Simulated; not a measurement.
# Simulated STM of Ir(331)

Aim: Tersoff-Hamann images and vacuum spectra of Ir(331).

Main program and level: unnamed code; plane-wave DFT, PBE, built-in PAW, in the first sound run; inputs show where later runs differ.

## (1) Starting point

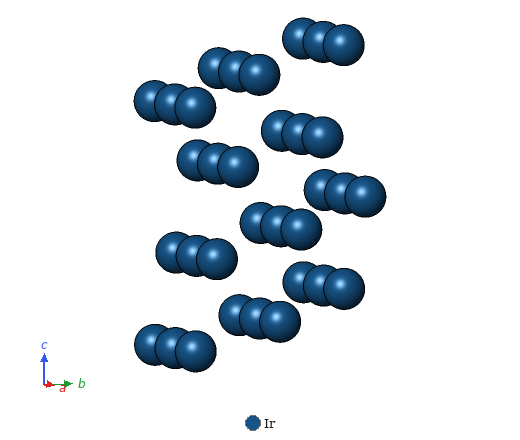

The starting structure, seen from the side, with the c axis up (iridium blue). 3×1×1 cells are drawn.

The cell holds 11 atoms: 11 Ir. Cell: a = 2.715 Å, b = 6.072 Å, c = 25.810 Å, α = 90.0°, β = 90.0°, γ = 102.9°. Vacuum lies along c.

## (2) Relaxation

The structure is relaxed first, because levels and dipoles at a surface follow the positions of the outer atoms.

input.yaml

```yaml
crystal:
  lattice:
    - [2.71529004, 0.0, 0.0]
    - [-1.35764502, 5.91783744, 0.0]
    - [0.0, 0.0, 25.8095641806]
  atoms:
    - { symbol: Ir, position: [0.05263158, 0.10526316, 0.3293352782] }
    - { symbol: Ir, position: [0.73684211, 0.47368421, 0.3634682226] }
    - { symbol: Ir, position: [0.42105263, 0.84210526, 0.3976011669] }
    - { symbol: Ir, position: [0.10526316, 0.21052632, 0.4317341113] }
    - { symbol: Ir, position: [0.78947368, 0.57894737, 0.4658670556] }
    - { symbol: Ir, position: [0.47368421, 0.94736842, 0.5] }
    - { symbol: Ir, position: [0.15789474, 0.31578947, 0.5341329444] }
    - { symbol: Ir, position: [0.84210526, 0.68421053, 0.5682658887] }
    - { symbol: Ir, position: [0.52631579, 0.05263158, 0.6023988331] }
    - { symbol: Ir, position: [0.21052632, 0.42105263, 0.6365317774] }
    - { symbol: Ir, position: [0.89473684, 0.78947368, 0.6706647218] }
kpoints:
  mp_grid: { grid: [10, 5, 1] }
hamiltonian:
  xc: pbe
scf:
  occupations: { method: fermi_dirac, width: 0.1 }
  convergence: { dr2_threshold: 1.0e-08 }
efield:
  axis: 3
  dipole_correction: true
  ramp_position: 0.97
  ramp_width: 0.06
relax:
  f_tol: 0.015
  max_steps: 90
  constraints: [{ sites: [0, 1, 2] }]
output:
  write_potential: true
  write_density: true
  volumetric_format: npy
```

Started as:

```
dft run input.yaml --threads 4 --pin off --max-ram 6144MiB --backend cpu --events-out ev --progress --plain --runs-dir out
```

Numbers of over 12 decimals in the logs are rounded to 6 here.

Log:

```text
Warning: crystal.symmetry: narrowed to the stabiliser of the k-point mesh — unitary ops 2 → 1; excluded 1 operation that carries a point of the 10×5×1 mesh (shift [0, 0, 0]) off the mesh (the run samples exactly the mesh kpoints.mp_grid names, as under crystal.symmetry.detect: false, and its converged state has the mesh's symmetry, not the crystal's; ε∞, the Born charges and the force constants of a linear response (`dielectric:` by the response, `phonons.method: dfpt`) are averaged over those of the crystal's operations that the state keeps within a tolerance, where `mesh_tensors`, `unaveraged_element` or `gamma_mean_max_change_ev_ang2` stands beside them; [rest of the remark cut]
Engine: dft, x86_64-unknown-linux-gnu
Pseudopotentials: kind: paw
Pseudopotential: Ir, paw, valence charge 17, recommended cutoff 420 eV (normal), Ir.paw
Functional definition: PBE
  parameter kappa = 0.804
  parameter beta = 0.066725
  exchange = pbe_x(kappa = kappa, mu = beta*pi^2/3)
  correlation = pbe_c(beta = beta)
Crystal: 11 atoms, lattice volume = 414.725 Å³
Basis set: ecut = 420 eV, 8109 PW (Γ), exchange–correlation on 40×90×360 points (8 copies of the dense FFT grid, shifted against one another)
Bands: 113, of which v1, the nominal top of the filled ones, is band 94 counted from 1 (93 counted from 0)
Symmetry: 1 space group operations
k-points: 26 of 50 (time reversal used)
Non-local potential: Ir, projectors of the file, l = 0: 3, l = 1: 2, l = 2: 2, l = 3: 1
PAW form: soft (Blöchl's): semilocal exchange-correlation on the pseudo side does not see the compensation charge
PAW one-centre angular grid: Ir, 590 points (default); XC on 64 Gauss nodes
Initial density: superposition of atomic densities (neutral atoms: chi_scale 0, normalization atom), corrected by the library's trained network
Initial wavefunctions: pseudopotential atomic-orbital guess
Functional: x = pbe(κ = 0.804, μ = 0.219515), c = pbe(β = 0.066725)
SCF iter   1: F=—  HF=-131282.972581 eV  |F-HF|=—  |Δ(HF+E_count)|=         —  Δρ=8.94e-3  dr2=2.76e0  ethr=1.77e-3  p=-0.000 e·Å  D=-3.94e-11 V/Å  ΔV_dip=0.00 eV  dr2_dipole=1.69e-6  V_vac-E_F(+/−)=4.80/4.80 eV  ⟨swp⟩=7.3  Hψ=12334  notcnv=0  defer=34
efield: sawtooth ramp at fractional position 0.9700 (set: `efield.ramp_position`, or a place that a band, a saddle search or an elastic batch's reference lends), width 0.0600; the density the first Hamiltonian is built on has a dipole p = -0.000 e·Å; the dipole correction subtracts the counter field D = -3.94e-11 V/Å, which shifts the + side's vacuum level by +0.00 eV against the − side's; the planar-averaged density in the ramp window peaks in size at 1.0e-5 e/Å³
preconditioner: auto → LDOS  [metal: Δε(μ)=0.031 eV  Ē_g=6.165 eV  σ=0.100 eV  W_gap=0.08  n_scr=82 (ndim 8)  ℏωp=18.1 eV  f_vac=0.559  D(μ)=13.02/eV (n_scr^D=74)  β→1.0]
SCF iter   2: F=—  HF=-131282.922817 eV  |F-HF|=—  |Δ(HF+E_count)|=   4.98e-2  Δρ=2.73e-3  dr2=3.46e-2  ethr=1.48e-3  p=0.000 e·Å  D=3.09e-5 V/Å  ΔV_dip=-0.00 eV  dr2_dipole=3.02e-6  V_vac-E_F(+/−)=5.07/5.07 eV  ⟨swp⟩=2.1  Hψ=3468  notcnv=0  defer=61
SCF iter   3: F=—  HF=-131282.920114 eV  |F-HF|=—  |Δ(HF+E_count)|=   2.70e-3  Δρ=1.39e-3  dr2=2.17e-2  ethr=1.85e-5  p=0.000 e·Å  D=7.46e-6 V/Å  ΔV_dip=-0.00 eV  dr2_dipole=1.35e-7  V_vac-E_F(+/−)=5.08/5.08 eV  ⟨swp⟩=3.1  Hψ=6061  notcnv=0  defer=64
SCF iter   4: F=—  HF=-131282.915797 eV  |F-HF|=—  |Δ(HF+E_count)|=   4.32e-3  Δρ=4.03e-4  dr2=1.59e-3  ethr=1.16e-5  p=0.000 e·Å  D=3.36e-6 V/Å  ΔV_dip=-0.00 eV  dr2_dipole=1.05e-9  V_vac-E_F(+/−)=5.11/5.11 eV  ⟨swp⟩=2.0  Hψ=4277  notcnv=0  defer=64
SCF iter   5: F=—  HF=-131282.915623 eV  |F-HF|=—  |Δ(HF+E_count)|=   1.74e-4  Δρ=7.57e-5  dr2=9.53e-5  ethr=8.48e-7  p=0.000 e·Å  D=2.02e-6 V/Å  ΔV_dip=-0.00 eV  dr2_dipole=1.81e-10  V_vac-E_F(+/−)=5.11/5.11 eV  ⟨swp⟩=2.0  Hψ=4243  notcnv=0  defer=64
SCF iter   6: F=—  HF=-131282.915657 eV  |F-HF|=—  |Δ(HF+E_count)|=   3.43e-5  Δρ=3.05e-5  dr2=1.07e-5  ethr=5.10e-8  p=0.000 e·Å  D=1.65e-6 V/Å  ΔV_dip=-0.00 eV  dr2_dipole=7.88e-11  V_vac-E_F(+/−)=5.12/5.12 eV  ⟨swp⟩=2.2  Hψ=4552  notcnv=0  defer=64
SCF iter   7: F=—  HF=-131282.915419 eV  |F-HF|=—  |Δ(HF+E_count)|=   2.38e-4  Δρ=1.61e-5  dr2=2.60e-6  ethr=5.75e-9  p=0.000 e·Å  D=1.40e-7 V/Å  ΔV_dip=-0.00 eV  dr2_dipole=2.24e-11  V_vac-E_F(+/−)=5.12/5.12 eV  ⟨swp⟩=2.8  Hψ=5743  notcnv=0  defer=64
SCF iter   8: F=—  HF=-131282.915420 eV  |F-HF|=—  |Δ(HF+E_count)|=   6.25e-7  Δρ=6.02e-6  dr2=2.97e-7  ethr=1.39e-9  p=0.000 e·Å  D=2.58e-7 V/Å  ΔV_dip=-0.00 eV  dr2_dipole=5.28e-12  V_vac-E_F(+/−)=5.12/5.12 eV  ⟨swp⟩=2.4  Hψ=4619  notcnv=0  defer=64
SCF iter   9: F=—  HF=-131282.915420 eV  |F-HF|=—  |Δ(HF+E_count)|=   3.23e-7  Δρ=1.90e-6  dr2=1.80e-8  ethr=1.59e-10  p=0.000 e·Å  D=2.34e-8 V/Å  ΔV_dip=-0.00 eV  dr2_dipole=4.71e-12  V_vac-E_F(+/−)=5.13/5.13 eV  ⟨swp⟩=2.1  Hψ=4320  notcnv=0  defer=64
SCF iter  10: F=-131282.915420 eV  HF=-131282.915420 eV  |F-HF|=2.80e-8  |Δ(HF+E_count)|=   7.97e-8  Δρ=6.80e-7  dr2=1.79e-9  ethr=5.35e-12  p=0.000 e·Å  D=2.53e-8 V/Å  ΔV_dip=-0.00 eV  dr2_dipole=1.41e-16  V_vac-E_F(+/−)=5.13/5.13 eV  ⟨swp⟩=10.1  Hψ=20867  notcnv=0
SCF 1 converged in 10 iterations: F = -131282.915420 eV  dr2 = 1.79e-9
  greatest PAW one-centre occupation: 1.000 electrons in one spin orbital (limit 2), on the Ir atom at site 5 (counted from 0), in its partial waves of l = 0
relax step   1: F+E_penalty+E_count = -131282.91541998 eV  Δ(F+E_penalty+E_count) = +0.000e0 eV  max|allowed force component| = 1.189e0 eV/Å  Δτ_max = 0.0000 Å  (10 SCF iters, accepted)
Initial density: handed on by an earlier stage of this run
Initial wavefunctions: those handed on with the density
iter 1 solved again at ethr=1.37e-3 eV; its pass at ethr=3.10e-3 eV (dr2=2.57e0 eV) is discarded
SCF iter   1: F=—  HF=-131283.027002 eV  |F-HF|=—  |Δ(HF+E_count)|=         —  Δρ=1.13e-2  dr2=2.17e0  ethr=1.37e-3  p=0.000 e·Å  D=3.29e-7 V/Å  ΔV_dip=-0.00 eV  dr2_dipole=6.28e-1  V_vac-E_F(+/−)=5.11/5.11 eV  ⟨swp⟩=1.4  Hψ=9878  notcnv=0  defer=61
efield: sawtooth ramp at fractional position 0.9700 (set: `efield.ramp_position`, or a place that a band, a saddle search or an elastic batch's reference lends), width 0.0600; the density the first Hamiltonian is built on has a dipole p = 0.000 e·Å; the dipole correction subtracts the counter field D = 3.29e-7 V/Å, which shifts the + side's vacuum level by -0.00 eV against the − side's; the planar-averaged density in the ramp window peaks in size at 6.3e-6 e/Å³
[...]
SCF iter   8: F=—  HF=-131283.059852 eV  |F-HF|=—  |Δ(HF+E_count)|=   4.31e-7  Δρ=3.70e-6  dr2=1.30e-7  ethr=2.46e-10  p=0.005 e·Å  D=2.05e-3 V/Å  ΔV_dip=-0.05 eV  dr2_dipole=4.02e-9  V_vac-E_F(+/−)=5.06/5.11 eV  ⟨swp⟩=2.2  Hψ=4413  notcnv=0  defer=63
SCF iter   9: F=—  HF=-131283.059852 eV  |F-HF|=—  |Δ(HF+E_count)|=   2.28e-8  Δρ=1.23e-6  dr2=1.34e-8  ethr=6.95e-11  p=0.005 e·Å  D=2.06e-3 V/Å  ΔV_dip=-0.05 eV  dr2_dipole=2.04e-11  V_vac-E_F(+/−)=5.06/5.11 eV  ⟨swp⟩=2.8  Hψ=5208  notcnv=0  defer=63
SCF iter  10: F=-131283.059852 eV  HF=-131283.059852 eV  |F-HF|=9.60e-9  |Δ(HF+E_count)|=   1.83e-8  Δρ=4.48e-7  dr2=2.25e-9  ethr=5.35e-12  p=0.005 e·Å  D=2.07e-3 V/Å  ΔV_dip=-0.05 eV  dr2_dipole=4.07e-12  V_vac-E_F(+/−)=5.06/5.11 eV  ⟨swp⟩=10.0  Hψ=20473  notcnv=0
SCF 3 converged in 10 iterations: F = -131283.059852 eV  dr2 = 2.25e-9
relax step   3: F+E_penalty+E_count = -131283.05985163 eV  Δ(F+E_penalty+E_count) = -1.192e-1 eV  max|allowed force component| = 2.159e-1 eV/Å  Δτ_max = 0.0982 Å  (10 SCF iters, accepted)
[...]
relax step   4: F+E_penalty+E_count = -131283.05719364 eV  Δ(F+E_penalty+E_count) = +2.658e-3 eV  max|allowed force component| = 1.931e-1 eV/Å  Δτ_max = 0.0406 Å  (8 SCF iters, rejected (line search))
SCF iter   1: F=—  HF=-131283.064330 eV  |F-HF|=—  |Δ(HF+E_count)|=         —  Δρ=1.36e-3  dr2=1.23e-2  ethr=1.50e-4  p=0.001 e·Å  D=5.63e-4 V/Å  ΔV_dip=-0.01 eV  dr2_dipole=4.14e-3  V_vac-E_F(+/−)=5.09/5.10 eV  ⟨swp⟩=2.9  Hψ=5370  notcnv=0  defer=61
efield: sawtooth ramp at fractional position 0.9700 (set: `efield.ramp_position`, or a place that a band, a saddle search or an elastic batch's reference lends), width 0.0600; the density the first Hamiltonian is built on has a dipole p = 0.001 e·Å; the dipole correction subtracts the counter field D = 5.63e-4 V/Å, which shifts the + side's vacuum level by -0.01 eV against the − side's; the planar-averaged density in the ramp window peaks in size at 4.3e-6 e/Å³
preconditioner: auto → LDOS  [metal: Δε(μ)=0.009 eV  Ē_g=6.225 eV  σ=0.100 eV  W_gap=0.02  n_scr=82 (ndim 8)  ℏωp=18.1 eV  f_vac=0.561  D(μ)=12.82/eV (n_scr^D=70)  β→1.0]
SCF iter   2: F=—  HF=-131283.064139 eV  |F-HF|=—  |Δ(HF+E_count)|=   1.91e-4  Δρ=6.33e-4  dr2=4.70e-3  ethr=6.57e-6  p=0.004 e·Å  D=1.64e-3 V/Å  ΔV_dip=-0.04 eV  dr2_dipole=2.06e-4  V_vac-E_F(+/−)=5.07/5.11 eV  ⟨swp⟩=3.2  Hψ=6872  notcnv=0  defer=61
SCF iter   3: F=—  HF=-131283.063228 eV  |F-HF|=—  |Δ(HF+E_count)|=   9.11e-4  Δρ=2.68e-4  dr2=8.82e-4  ethr=2.51e-6  p=0.003 e·Å  D=1.20e-3 V/Å  ΔV_dip=-0.03 eV  dr2_dipole=3.51e-6  V_vac-E_F(+/−)=5.08/5.11 eV  ⟨swp⟩=2.0  Hψ=4338  notcnv=0  defer=61
SCF iter   4: F=—  HF=-131283.063018 eV  |F-HF|=—  |Δ(HF+E_count)|=   2.10e-4  Δρ=5.79e-5  dr2=2.46e-5  ethr=4.72e-7  p=0.003 e·Å  D=1.25e-3 V/Å  ΔV_dip=-0.03 eV  dr2_dipole=7.74e-7  V_vac-E_F(+/−)=5.07/5.11 eV  ⟨swp⟩=2.5  Hψ=4572  notcnv=0  defer=61
SCF iter   5: F=—  HF=-131283.063026 eV  |F-HF|=—  |Δ(HF+E_count)|=   8.21e-6  Δρ=2.42e-5  dr2=5.41e-6  ethr=1.32e-8  p=0.003 e·Å  D=1.25e-3 V/Å  ΔV_dip=-0.03 eV  dr2_dipole=3.27e-10  V_vac-E_F(+/−)=5.07/5.11 eV  ⟨swp⟩=2.7  Hψ=5340  notcnv=0  defer=61
SCF iter   6: F=—  HF=-131283.062776 eV  |F-HF|=—  |Δ(HF+E_count)|=   2.50e-4  Δρ=7.00e-6  dr2=3.71e-7  ethr=2.89e-9  p=0.003 e·Å  D=1.25e-3 V/Å  ΔV_dip=-0.03 eV  dr2_dipole=3.36e-9  V_vac-E_F(+/−)=5.08/5.11 eV  ⟨swp⟩=2.2  Hψ=4527  notcnv=0  defer=61
SCF iter   7: F=—  HF=-131283.062776 eV  |F-HF|=—  |Δ(HF+E_count)|=   3.22e-7  Δρ=3.37e-6  dr2=4.28e-8  ethr=1.98e-10  p=0.003 e·Å  D=1.24e-3 V/Å  ΔV_dip=-0.03 eV  dr2_dipole=1.31e-9  V_vac-E_F(+/−)=5.08/5.11 eV  ⟨swp⟩=3.2  Hψ=5495  notcnv=0  defer=61
SCF iter   8: F=-131283.062777 eV  HF=-131283.062777 eV  |F-HF|=1.20e-8  |Δ(HF+E_count)|=   1.40e-7  Δρ=1.04e-6  dr2=5.40e-9  ethr=5.35e-12  p=0.003 e·Å  D=1.24e-3 V/Å  ΔV_dip=-0.03 eV  dr2_dipole=9.49e-11  V_vac-E_F(+/−)=5.08/5.11 eV  ⟨swp⟩=11.0  Hψ=21397  notcnv=0
SCF 5 converged in 8 iterations: F = -131283.062777 eV  dr2 = 5.40e-9
relax step   5: F+E_penalty+E_count = -131283.06277653 eV  Δ(F+E_penalty+E_count) = -2.925e-3 eV  max|allowed force component| = 8.931e-3 eV/Å  Δτ_max = 0.0127 Å  (8 SCF iters, accepted)
NSCF: frozen V_eff on 26 k-points
the band table was solved once a step of the walk had ended and its energy, with any forces and stress, was formed, with the checks that follow a solve (15251 applications of the Hamiltonian). They found nothing against the state; the energy, forces and stress were not computed again (output.eigenvalues in the input reference)
SCF converged after 8 iterations
Free energy (F): -131283.062777 eV
Harris-Foulkes:  -131283.062777 eV  (|F-HF|=1.20e-8)
Internal energy: -131282.638590 eV  (E = F + TS)
E sigma→0 (E₀):  -131282.850683 eV
Entropy (-TS):   -0.424187 eV (-38.562 meV/atom)
Fermi energy:    6.464793 eV
Dipole field:    D = 0.001251 V/Å  (p = 0.002867 e·Å, saw-weighted, corrected)
Work function:   Φ+ = 5.0753 eV   Φ− = 5.1076 eV
Levels:          The Fermi level and band energies are counted from a zero that moves with the ramp; work functions are not
--- Per-component energies (eV) ---
  E_band       = -4456.921552
  E_kinetic    = 6839.656369
  E_local      = -341853.267438  (includes V_loc(G=0)·N_el)
  E_nonlocal   = 803.337703
  E_hartree    = 167796.674569
  E_xc         = -2938.575112
  E_vxc        = -3288.471970  (∫ρ·V_xc dr)
  E_paw        = -101457.964853  (= ΣΔE_a)
  E_vpaw       = -2551.530841  (= ΣTr[D̂ρ^β])
  E_aug_tail   = 0.000626  (compensation charges beyond the density's cutoff)
  E_efield     = 0.000002  (sawtooth field / dipole correction)
  E_vefield    = -0.000177  (∫n·V_field dr)
  E_ewald      = 139527.499545
  E_smearing   = -0.424187  (= −TS)
  E_closure    = 0.000000  (closes the sum)
  Σ components = -131283.062777   (vs F -131283.062777, Δ=0.00e0)
--- Forces (eV/Å), atoms counted from 1 ---
  atom   1  Ir     0.00239630     0.48609419     1.13890908
  atom   2  Ir    -0.00242919    -0.22615907    -0.22339713
  atom   3  Ir     0.00022741    -0.26853809    -0.89728542
  atom   4  Ir    -0.00022687     0.00162876     0.00508872
  atom   5  Ir    -0.00006891    -0.00775083    -0.00853093
  atom   6  Ir     0.00009061     0.00705504    -0.00729361
  atom   7  Ir    -0.00022694     0.00293841    -0.00361982
  atom   8  Ir     0.00020023     0.00893083    -0.00062490
  atom   9  Ir     0.00014184    -0.00413843     0.00415191
  atom  10  Ir    -0.00017584     0.00195223    -0.00815693
  atom  11  Ir     0.00007132    -0.00200357     0.00076111
  max |Σ_I F_I| component: 9.45e-6 eV/Å
--- Band table (eV; the first three rows and the last of 26) ---
  k-point 0: bands = [... 90 lower, 5.5912, 5.9047, 6.0394, 6.0706, 6.2296, 6.6074, 6.7180, 6.8841, ... 15 higher]
  k-point 1: bands = [... 90 lower, 5.6104, 5.9478, 5.9764, 6.0756, 6.3500, 6.4503, 6.5812, 6.7565, ... 15 higher]
  k-point 2: bands = [... 90 lower, 5.8126, 5.8535, 5.9961, 6.2253, 6.4163, 6.4361, 6.4752, 6.5976, ... 15 higher]
  k-point 25: bands = [... 90 lower, 7.0300, 7.0972, 7.2352, 7.3182, 7.3981, 7.5524, 7.6301, 7.7282, ... 15 higher]
--- Relaxed structure (5 steps of the walk, 4 accepted, 0 SCFs on fresh bases) ---
  F+E_penalty+E_count = -131283.06277653 eV   max|allowed force component| = 8.931e-3 eV/Å
  atoms:
    - { symbol: Ir, position: [0.052632, 0.105263, 0.3293352782] }
    - { symbol: Ir, position: [0.736842, 0.473684, 0.3634682226] }
    - { symbol: Ir, position: [0.421053, 0.842105, 0.3976011669] }
    - { symbol: Ir, position: [0.108050, 0.215567, 0.430827] }
    - { symbol: Ir, position: [0.793130, 0.585340, 0.466492] }
    - { symbol: Ir, position: [0.475757, 0.950819, 0.500492] }
    - { symbol: Ir, position: [0.156917, 0.313332, 0.533658] }
    - { symbol: Ir, position: [0.842623, 0.684690, 0.568101] }
    - { symbol: Ir, position: [0.531627, 0.062110, 0.606449] }
    - { symbol: Ir, position: [0.214305, 0.427229, 0.636336] }
    - { symbol: Ir, position: [0.892596, 0.784187, 0.667570] }
```

The job ended after 2.3 min (4 threads of Intel Xeon Platinum 8488C (Sapphire Rapids), shared host; peak memory 1.7 GiB).

The steps of the relaxation:

```tsv
step	energy less that of the first step (eV)	largest force component (eV/Å)
1	0.0000	1.1885
2	-0.0253	1.8470
3	-0.1444	0.2159
4	-0.1418	0.1931
5	-0.1474	0.0089
```

Relaxation step 4 was tried and not accepted.

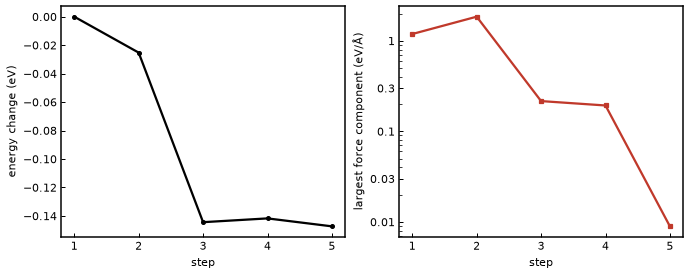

Energy and largest force along the relaxation.

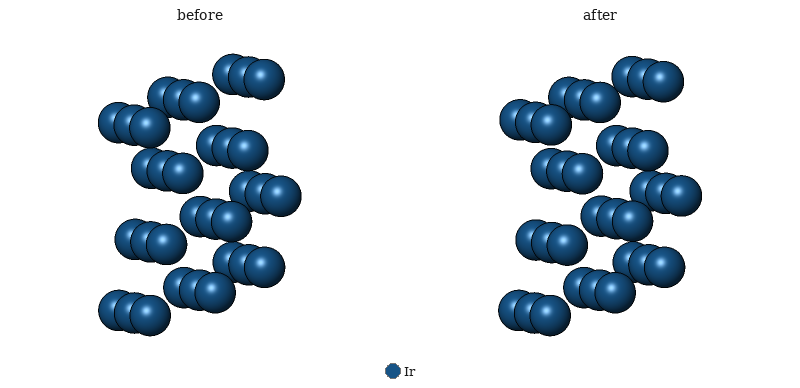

The structure before and after the relaxation, drawn at the same scale.

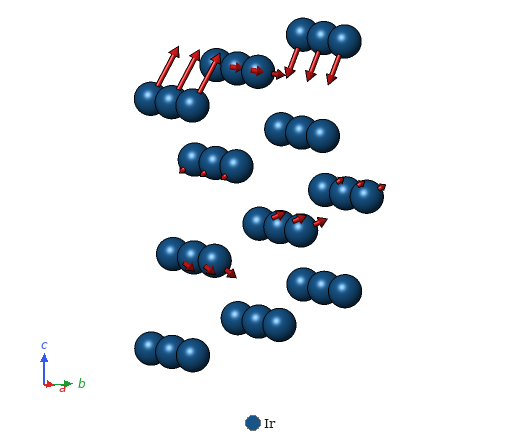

Displacements in the relaxation, exaggerated; the longest in the cell stands for 0.12 Å. 3×1×1 cells are drawn.

The atoms that moved most (Å):

```tsv
atom	dx	dy	dz	length
Ir9	0.002	0.056	0.105	0.119
Ir11	0.001	-0.031	-0.080	0.086
Ir5	0.001	0.038	0.016	0.041
Ir4	0.001	0.030	-0.023	0.038
Ir10	0.002	0.037	-0.005	0.037
Ir6	0.001	0.020	0.013	0.024
Ir7	0.001	-0.015	-0.012	0.019
Ir8	0.001	0.003	-0.004	0.005
```

The relaxed structure:

```cif
data_structure
_symmetry_space_group_name_H-M 'P 1'
_symmetry_Int_Tables_number 1
_cell_length_a 2.7153
_cell_length_b 6.0716
_cell_length_c 25.8096
_cell_angle_alpha 90.000
_cell_angle_beta 90.000
_cell_angle_gamma 102.921
_cell_volume 414.72
loop_
_atom_site_label
_atom_site_type_symbol
_atom_site_fract_x
_atom_site_fract_y
_atom_site_fract_z
_atom_site_occupancy
Ir1 Ir 0.05263 0.10526 0.32934 1
Ir2 Ir 0.73684 0.47368 0.36347 1
Ir3 Ir 0.42105 0.84211 0.39760 1
Ir4 Ir 0.10805 0.21557 0.43083 1
Ir5 Ir 0.79313 0.58534 0.46649 1
Ir6 Ir 0.47576 0.95082 0.50049 1
Ir7 Ir 0.15692 0.31333 0.53366 1
Ir8 Ir 0.84262 0.68469 0.56810 1
Ir9 Ir 0.53163 0.06211 0.60645 1
Ir10 Ir 0.21430 0.42723 0.63634 1
Ir11 Ir 0.89260 0.78419 0.66757 1
```

This step gave:

```
energy at zero smearing        : -131282.8507 eV
work function, upper face      : 5.075 eV
work function, lower face      : 5.108 eV
dipole along the normal        : 0.002867 e·Å
step between the vacuum levels : -0.03229 eV
```

The relaxation took 5 steps and lowered the energy by 0.15 eV; the largest force on the free atoms ends at 0.0089 eV/Å.

The work function of the upper face is 5.08 eV.

(Part 1 of 3 ends here.)

[Logs are printed without paths, hosts, clocks, repeated set-up lines and the standing remarks that a program may print on its own settings, such as how far it seeks lower states.]

[Hosts, paths, dates, database ids (printed as entryN), source tags and the programs' standing remarks are cut or masked in the printed files.]
